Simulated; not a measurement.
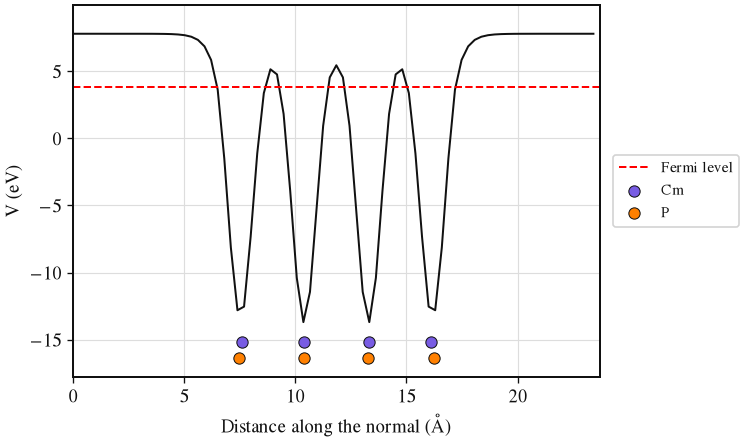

Write a caption with the findings.

Plane-averaged electrostatic potential energy of an electron across the slab; circles at the bottom mark the heights of the atoms (positions after relaxation). System: a (100) slab cut from CmP (Fm-3m), ended by CmP planes, 8 atoms in the cell. Method: DFT PBE+U, scalar-relativistic, plane waves, PAW, Ueff = 4 eV on Cm f, spin-polarised, 7×7×1 k mesh, 420 eV cutoff.

The work function is 4.00 eV, the same on both faces. The two vacuum levels agree, so the slab has no net dipole along its normal. The outermost atoms are 8.7 Å apart, which leaves 15.0 Å of vacuum in a cell 23.7 Å high.

The run may have settled in a state above the lowest, so this need not be the ground state. Spin-orbit coupling is left out, which matters for Cm.

Run time: the PBE+U relaxation behind this (8 atoms in its input) took 38 s of wall time on 4 threads of Intel Xeon 6975P-C (Granite Rapids), with a peak memory of 1.4 GiB. The host was shared, and the program was a development build.
